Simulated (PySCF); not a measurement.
# Single-point calculation, with input and output: C₂H₃AlS

- system: C₂H₃AlS
- method: RKS wB97M-V/def2-TZVPP, density fitting (PySCF 2.14.0)

The geometry comes from this level: PBE0-D4/def2-TZVP.

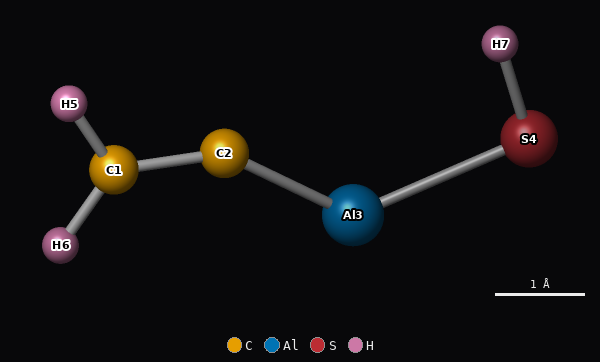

Figure 1. The input geometry (ball-and-stick view, seen at a tilt; atoms are numbered from 1 in the order of the input). Sticks mark near contacts. Bond lengths as drawn: Al–C 1.86 Å, Al–S 2.19 Å, C–C 1.31 Å, C–H 1.09 Å and H–S 1.34 Å.

Summary

```csv
quantity,value
outcome,converged
total energy,−19552.4680 eV
hardware,"2 threads of Intel Xeon @ 2.60GHz, 23 GiB of memory available, shared host"
wall time,4.8 min (CPU time 9.6 min)
peak memory,1 GiB
```

Input file
```python
import json, numpy as np
from pyscf import gto, scf, dft, mp, cc
EV, BOHR = 27.211386245988, 0.529177210903
mol = gto.M(atom="""
C -1.808230 -1.211449 -0.552972
C -0.770889 -0.416490 -0.449898
Al 0.922452 -0.199367 0.290366
S 2.274613 1.508881 0.068679
H -2.665990 -0.896180 -1.153365
H -1.904914 -2.189411 -0.083814
H 1.406810 2.168517 -0.718806
""", basis="def2-tzvpp", charge=0, spin=0, max_memory=4335, verbose=0)
def mean_field(mol, dm=None):
    mf = dft.RKS(mol, xc="wb97m-v").density_fit()
    mf.conv_tol = 1e-9; mf.grids.level = 4
    mf.kernel(dm0=dm)
    if not mf.converged: mf = mf.newton().run(mf.mo_coeff, mf.mo_occ)
    assert mf.converged
    return mf
def d4(mol):
    return 0.0, np.zeros((7, 3))
def energy_and_gradient(mol, dm=None):
    mf = mean_field(mol, dm); e, g = d4(mol)
    return mf, (mf.e_tot + e) * EV, (mf.nuc_grad_method().kernel()[:7] + g) * EV / BOHR
out = {}
mf = mean_field(mol); e = d4(mol)[0]
out.update(energy=(mf.e_tot + e) * EV, converged=True, dispersion=e * EV)
out['s2'] = mf.spin_square()[0]; out['nelec'] = mol.nelec
print(f"Total energy {out['energy']:.6f} eV, <S^2> {out['s2']:.4f}")
json.dump(out, open("out.json", "w"), default=float)
```

Command:
```bash
OMP_NUM_THREADS=2 python run.py
```

Output
```
Total energy -19552.468020 eV, <S^2> 0.0000
```
